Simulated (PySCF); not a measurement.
Run report: C$_{2}$H$_{6}$N$_{2}$, excited-state calculation

- system: C$_{2}$H$_{6}$N$_{2}$, SMILES N.[C-]#[N+]C
- method: TDDFT CAM-B3LYP/def2-SVPD, vertical, gas phase, core orbitals frozen in the response (PySCF 2.14.0)

The geometry comes from this level: PBE0-D3(BJ)/def2-SVPD.

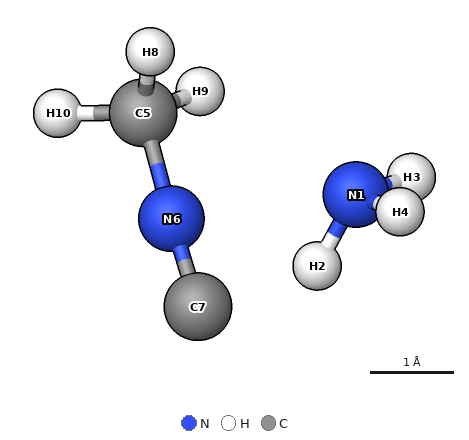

*The input geometry (ball-and-stick view, seen at a tilt; atoms are numbered from 1 in the order of the input).*

Bond lengths as drawn: C–H 1.10 Å, C–N 1.17 to 1.41 Å and H–N 1.02 Å.

## Input
```
{"job": {"kind": "uv", "xc": "CAM-B3LYP", "basis": "def2-SVPD", "nstates": 6, "ntriplets": 2}, "charge": 0, "multiplicity": 1, "parts": [{"atoms": "0-3", "charge": 0, "multiplicity": 1}, {"atoms": "4-9", "charge": 0, "multiplicity": 1}]}
N      0.115048     0.092014     0.110212
H      0.723261    -0.113168    -0.677936
H     -0.765613    -0.385791    -0.057480
H     -0.072540     1.090583     0.067474
C      2.697256     0.615849     2.105238
N      2.893878     1.461288     0.992800
C      3.014066     2.144918     0.050387
H      2.634303     1.216347     3.022446
H      1.760989     0.059318     1.956657
H      3.538628    -0.083783     2.194464
```

The first line tells a small driver script what to run in PySCF; the rest is the geometry in Å.

Run on 1 CPU thread, shared host.

Launched with:
```bash
OMP_NUM_THREADS=1 python <driver script> task.json out
```

## What the program printed
```
coarse grid: 8016 points
cycle   1  E = -188.9957368625  dE =  1.086e-01  |g| = 3.502e-01  |ddm| = 3.674e+00
cycle   2  E = -188.9994201924  dE = -3.683e-03  |g| = 3.538e-01  |ddm| = 7.623e-01
cycle   3  E = -189.0259208557  dE = -2.650e-02  |g| = 4.247e-02  |ddm| = 2.744e-01
cycle   4  E = -189.0261621539  dE = -2.413e-04  |g| = 2.936e-02  |ddm| = 6.329e-02
cycle   5  E = -189.0263278782  dE = -1.657e-04  |g| = 7.396e-03  |ddm| = 2.724e-02
cycle   6  E = -189.0263407575  dE = -1.288e-05  |g| = 1.242e-03  |ddm| = 1.016e-02
cycle   7  E = -189.0263412247  dE = -4.672e-07  |g| = 3.557e-04  |ddm| = 3.005e-03
final grid: 76632 points
cycle   8  E = -189.0540485379  dE = -1.734e-05  |g| = 3.253e-03  |ddm| = 3.201e-02
cycle   9  E = -189.0540483129  dE =  2.250e-07  |g| = 3.510e-03  |ddm| = 6.520e-03
cycle  10  E = -189.0540508695  dE = -2.557e-06  |g| = 3.852e-04  |ddm| = 2.634e-03
cycle  11  E = -189.0540508934  dE = -2.385e-08  |g| = 2.149e-04  |ddm| = 4.916e-04
cycle  12  E = -189.0540509027  dE = -9.315e-09  |g| = 6.266e-05  |ddm| = 2.084e-04
cycle  13  E = -189.0540509036  dE = -9.125e-10  |g| = 6.925e-06  |ddm| = 7.697e-05
converged SCF energy = -189.0540509036

Static polarisability (au): isotropic 43.647, principal 36.212 42.639 52.091

Singlet excitations
state   eV       nm        f      main configurations
  1   7.0161    176.7   0.07145   H->L 0.81, H->L+1 0.11
  2   7.8931    157.1   0.00051   H-2->L+2 0.45, H-3->L+3 0.21, H-3->L+1 0.19
  3   8.1025    153.0   0.09935   H-1->L+1 0.38, H-1->L+3 0.34, H-1->L 0.20
  4   8.1868    151.4   0.00008   H-2->L+2 0.39, H-3->L+3 0.22, H-3->L+1 0.21
  5   8.1902    151.4   0.00428   H-3->L+2 0.38, H-2->L+1 0.20, H-2->L+3 0.19
  6   8.2335    150.6   0.07149   H-1->L+2 0.90

Triplet excitations (Tamm-Dancoff, eV): 5.9484 5.9547

== part 1 alone, relaxed ==
coarse grid: 2928 points
cycle   1  E = -56.4650429218  dE = -1.197e-01  |g| = 3.205e-01  |ddm| = 1.857e+00
cycle   2  E = -56.4637237017  dE =  1.319e-03  |g| = 3.487e-01  |ddm| = 9.973e-01
cycle   3  E = -56.4894251783  dE = -2.570e-02  |g| = 1.842e-02  |ddm| = 3.913e-01
cycle   4  E = -56.4894965855  dE = -7.141e-05  |g| = 3.091e-03  |ddm| = 2.486e-02
cycle   5  E = -56.4894997441  dE = -3.159e-06  |g| = 4.389e-04  |ddm| = 1.245e-02
final grid: 27112 points
cycle   6  E = -56.4935480013  dE = -5.320e-06  |g| = 2.480e-03  |ddm| = 1.311e-02
cycle   7  E = -56.4935477011  dE =  3.002e-07  |g| = 2.807e-03  |ddm| = 4.414e-03
cycle   8  E = -56.4935493299  dE = -1.629e-06  |g| = 4.596e-05  |ddm| = 3.016e-03
cycle   9  E = -56.4935493311  dE = -1.265e-09  |g| = 1.263e-05  |ddm| = 1.540e-04
cycle  10  E = -56.4935493312  dE = -7.499e-11  |g| = 2.509e-06  |ddm| = 3.648e-05
converged SCF energy = -56.4935493312

Static polarisability (au): isotropic 13.379, principal 13.247 13.247 13.642

Singlet excitations
state   eV       nm        f      main configurations
  1   6.9359    178.8   0.07813   H->L 0.99
  2   9.0987    136.3   0.01603   H->L+1 0.84, H->L+2 0.14
  3   9.0987    136.3   0.01603   H->L+2 0.84, H->L+1 0.14
  4  10.6775    116.1   0.00060   H->L+4 0.80, H->L+3 0.18
  5  10.6775    116.1   0.00060   H->L+3 0.80, H->L+4 0.18
  6  11.5928    106.9   0.02198   H->L+5 0.93

Triplet excitations (Tamm-Dancoff, eV): 6.4796 8.6418

== part 2 alone, relaxed ==
coarse grid: 5096 points
cycle   1  E = -132.5217054966  dE =  2.249e-01  |g| = 1.711e-01  |ddm| = 3.046e+00
cycle   2  E = -132.5260943400  dE = -4.389e-03  |g| = 1.393e-01  |ddm| = 4.391e-01
cycle   3  E = -132.5297729303  dE = -3.679e-03  |g| = 6.781e-02  |ddm| = 1.623e-01
cycle   4  E = -132.5307124388  dE = -9.395e-04  |g| = 1.736e-02  |ddm| = 5.926e-02
cycle   5  E = -132.5307750614  dE = -6.262e-05  |g| = 2.313e-03  |ddm| = 1.906e-02
cycle   6  E = -132.5307766660  dE = -1.605e-06  |g| = 7.014e-04  |ddm| = 4.488e-03
final grid: 49528 points
cycle   7  E = -132.5541733093  dE = -1.068e-05  |g| = 1.472e-03  |ddm| = 2.496e-02
cycle   8  E = -132.5541732435  dE =  6.576e-08  |g| = 1.611e-03  |ddm| = 4.040e-03
cycle   9  E = -132.5541737916  dE = -5.480e-07  |g| = 4.359e-04  |ddm| = 1.463e-03
cycle  10  E = -132.5541738303  dE = -3.874e-08  |g| = 6.832e-05  |ddm| = 3.719e-04
cycle  11  E = -132.5541738314  dE = -1.107e-09  |g| = 1.895e-05  |ddm| = 1.193e-04
cycle  12  E = -132.5541738315  dE = -9.641e-11  |g| = 2.267e-06  |ddm| = 2.943e-05
converged SCF energy = -132.5541738315

Static polarisability (au): isotropic 30.027, principal 24.718 24.718 40.646

Singlet excitations
state   eV       nm        f      main configurations
  1   7.9813    155.3   0.00000   H-2->L+1 0.39, H-1->L+2 0.39
  2   8.1986    151.2   0.07647   H->L+1 0.93
  3   8.1986    151.2   0.07647   H->L+2 0.93
  4   8.2883    149.6   0.00022   H-1->L+2 0.33, H-2->L+1 0.33, H-2->L+2 0.13
  5   8.2883    149.6   0.00022   H-2->L+2 0.33, H-1->L+1 0.33, H-2->L+1 0.13
  6   8.6981    142.5   0.02487   H->L 0.92

Triplet excitations (Tamm-Dancoff, eV): 5.8878 5.8878
```

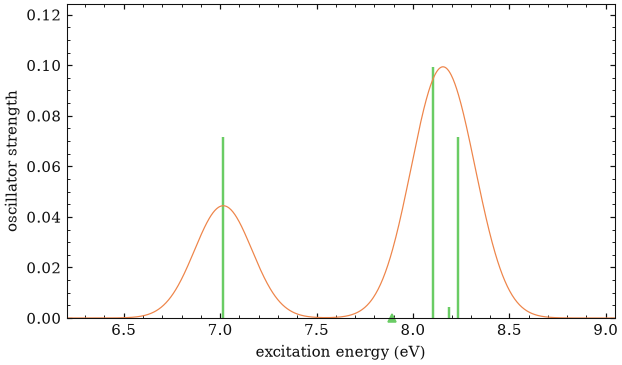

*Computed excitations as sticks (degenerate states added up, dark ones marked on the axis), with a Gaussian envelope of 0.35 eV full width at half maximum, scaled to the tallest.*

Of the 6 states the lowest lies at 7.02 eV (f = 0.071); the strongest line is at 8.10 eV, or 153 nm (f = 0.099).

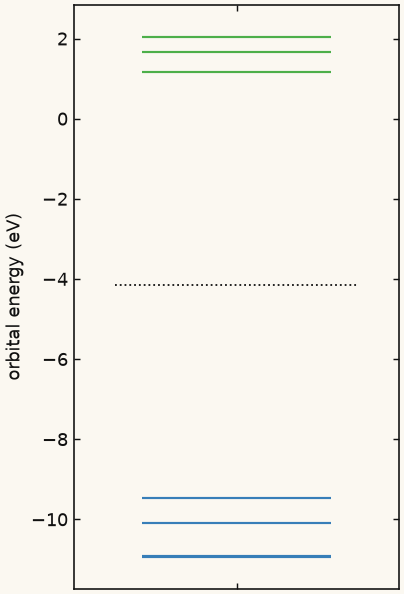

*Orbital energies near the frontier; the dotted line parts filled from empty levels, and levels within 0.02 eV of each other stand side by side.*

Highest filled −9.46 eV, lowest empty 1.18 eV, 10.64 eV apart.

## Key numbers

- outcome: converged
- total energy: −189.054051 hartree
- HOMO: −9.46 eV
- LUMO: 1.18 eV
- dipole moment: 2.95 D
- mean polarisability: 43.65 a.u.
- lowest singlet excitation: 7.02 eV
- wall time: 12 s
- peak memory: 0.6 GiB

Hardware used: one thread of Arm Neoverse V2. The machine was shared with other jobs.
